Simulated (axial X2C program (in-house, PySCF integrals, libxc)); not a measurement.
Relativistic diatomic calculation for AtTc

- system: AtTc. The reference is closed-shell AtTc; the roots are vertical excitation energies. The distance is the PBE0 minimum at charge 0.
- method: EOM-EE-CCSD, two-component X2C with atomic mean-field Coulomb and Gaunt terms, At dyall-acv3z, Tc dyall-acv3z (cores contracted) (axial X2C program (in-house, PySCF integrals, libxc))

**Input**
```
{"zs": [85, 43], "q": 0, "bas": ["dyall-acv3z", "dyall-acv3z"], "r0": 2.75, "eom": "ee", "thr": -1.0, "nmax": 88}
```

The line is the task of a batch: nuclear charges, charge, bases, a first guess of the distance and further settings. This report covers the levels named above. The log is that of the reference distance 2.782 Å.

Hardware: 1 thread of Arm Neoverse V2, 128 GiB of memory available, shared host.

The run was one of a batch that the task file lists, launched with:
```bash
python <driver script> task.json out
```

**Log**
```
two-component X2C + atomic mean field  HF
basis functions 323  fitting functions 1631  grid points 5804
iter        total energy     max residual
   1     -27156.767506509     2.80e+01
   2     -27158.617119119     1.96e+01
   3     -27159.623000872     1.15e+00
   4     -27159.691751457     1.25e+00
   5     -27159.715015092     1.48e-01
   6     -27159.718736838     1.36e-01
   7     -27159.720832854     9.94e-02
   8     -27159.721566022     2.37e-02
   9     -27159.721941168     3.36e-02
  10     -27159.722107599     2.67e-02
  11     -27159.722167010     7.39e-03
  12     -27159.722183872     5.27e-03
  13     -27159.722190197     3.64e-03
  14     -27159.722193919     1.61e-03
  15     -27159.722197343     2.59e-03
  16     -27159.722200416     3.11e-03
  17     -27159.722202553     1.51e-03
  18     -27159.722203392     6.35e-04
  19     -27159.722203607     5.29e-04
  20     -27159.722203656     2.31e-04
  21     -27159.722203669     6.70e-05
  22     -27159.722203672     6.35e-05
  23     -27159.722203673     2.32e-05
  24     -27159.722203673     7.23e-06
  25     -27159.722203673     9.55e-06
  26     -27159.722203673     8.77e-06
  27     -27159.722203673     3.19e-06
  28     -27159.722203673     1.39e-06
converged
one-electron -38505.07043913  Coulomb 11217.51494975  exact exchange -542.36680724  xc functional 0.00000000  nuclear repulsion 695.23461751  atomic mean-field constant -25.03452456
correlated 14  virtual 366  natural virtual 88  E(MP2) -0.301171483  MP2 remainder -0.065924126
iter   CCSD correlation   residual
   1     -0.249486295   1.45e-01
   2     -0.257612379   9.03e-02
   3     -0.263021660   6.78e-02
   4     -0.266158626   4.99e-02
   5     -0.268559216   3.77e-02
   6     -0.271114778   2.91e-02
   7     -0.272885474   1.82e-02
   8     -0.273669689   1.02e-02
   9     -0.273868428   6.29e-03
  10     -0.274040480   4.12e-03
  11     -0.274070345   2.51e-03
  12     -0.274109257   1.56e-03
  13     -0.274125770   9.58e-04
  14     -0.274129861   6.39e-04
  15     -0.274133244   5.01e-04
  16     -0.274131017   4.21e-04
  17     -0.274127433   3.51e-04
  18     -0.274122000   2.87e-04
  19     -0.274114926   2.16e-04
  20     -0.274110917   1.57e-04
  21     -0.274107295   1.16e-04
  22     -0.274105308   8.16e-05
  23     -0.274104418   5.67e-05
  24     -0.274104041   3.80e-05
  25     -0.274104094   2.49e-05
  26     -0.274104191   1.75e-05
  27     -0.274104265   1.27e-05
  28     -0.274104373   9.90e-06
  29     -0.274104458   8.06e-06
  30     -0.274104552   6.35e-06
  31     -0.274104639   5.00e-06
  32     -0.274104706   4.01e-06
  33     -0.274104771   3.29e-06
  34     -0.274104820   2.73e-06
  35     -0.274104862   2.27e-06
  36     -0.274104893   1.85e-06
  37     -0.274104911   1.53e-06
(T) -0.011900958101525859  T1 0.0440  D1 0.1025  max T2 0.106
EOM-EE-CCSD roots
2*Omega      energy/Eh   energy/eV  one-particle weight
    0       0.00570828      0.1553      0.951
    0       0.04053003      1.1029      0.363
    0       0.05495148      1.4953      0.749
    0       0.05614112      1.5277      0.903
    0       0.06955826      1.8928      0.632
    2       0.00694264      0.1889      0.926
    2       0.03760312      1.0232      0.434
    2       0.05283387      1.4377      0.878
    2       0.05385700      1.4655      0.774
    4       0.02562473      0.6973      0.581
    4       0.04669578      1.2707      0.812
    4       0.05244070      1.4270      0.667  not converged
    6       0.03939595      1.0720      0.736
```

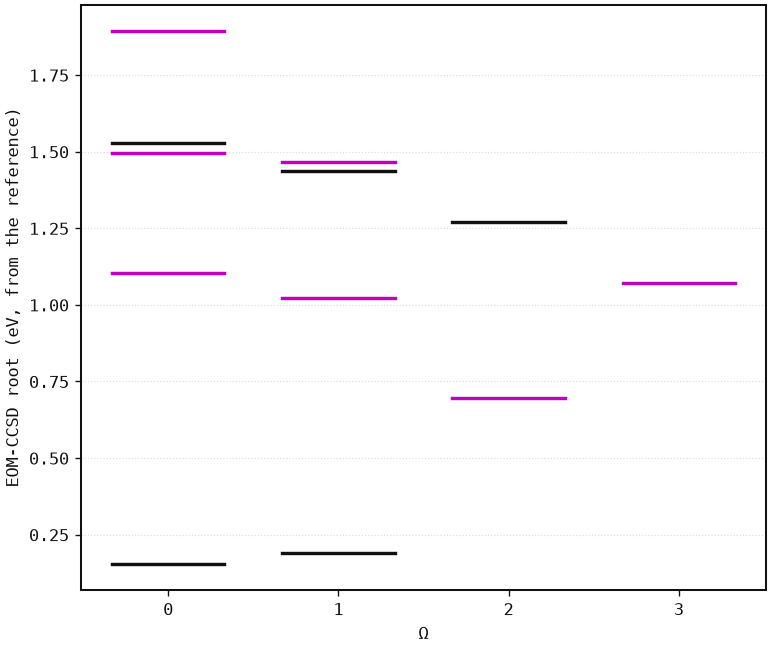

Figure 1. EOM-CCSD roots by Ω at 2.78 Å; roots whose one-particle weight is under 0.8 have the second colour. The lowest has Ω = 0 and lies at 0.155 eV, with one-particle weight 0.95. 7 of the 12 roots are less well described at this level.

**Results in brief**

```
                                                                                                          quantity                 value
                                                                                                           outcome             converged
                                                                                   HF energy of the reference AtTc  −27159.72220 hartree
                                                                                  MP2 energy of the reference AtTc  −27160.02338 hartree
CCSD energy of the reference AtTc (with the MP2 share of the virtual spinors left out of the coupled-cluster step)  −27160.06223 hartree
                                                                              CCSD(T) energy of the reference AtTc  −27160.07413 hartree
                                          T1 diagnostic (spinor form; for a closed shell √2 times the usual value)                 0.044
                                                                                                         wall time                  89 s
                                                                                                       peak memory              0.95 GiB
```

**Notes**

Caveats: some roots did not converge.
